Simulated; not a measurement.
# Band gap in an electric field: 2H-MoS₂ bilayer, 2H (AA')

Runs of 2H-MoS₂ bilayer, 2H (AA'), by PBE; each point is a run of its own.

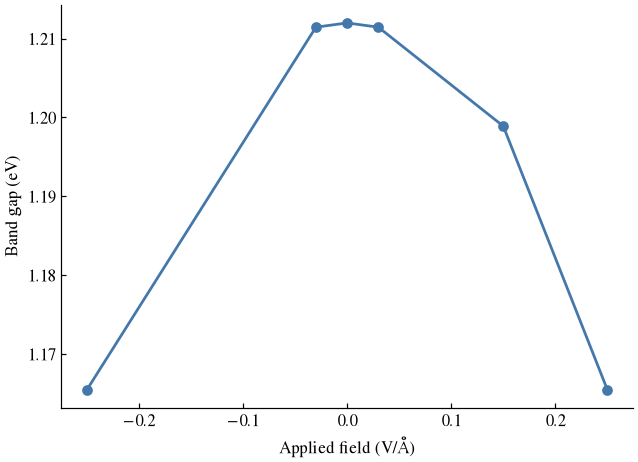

Without a field the gap is 1.21 eV; at -0.25 V/Å it is 1.17 eV.

| Applied field (V/Å) | Band gap (eV) |
| --- | --- |
| −0.25 | 1.17 |
| −0.03 | 1.21 |
| 0 | 1.21 |
| 0.03 | 1.21 |
| 0.15 | 1.20 |
| 0.25 | 1.17 |

Values given without a source come from calculations.

Wall times in the study that this comes from, which may hold more runs than are used here (PBE-D3(BJ), MoS2, 6 atoms, k-mesh 18×18×1, cutoff 420 eV), all on 4 threads of Arm Neoverse V1, shared host:

| run | runs | wall time |
| --- | --- | --- |
| SCF, bands and DOS | 2 | 25 to 26 s each |
| SCF and bands | 4 | 15 to 16 s each |
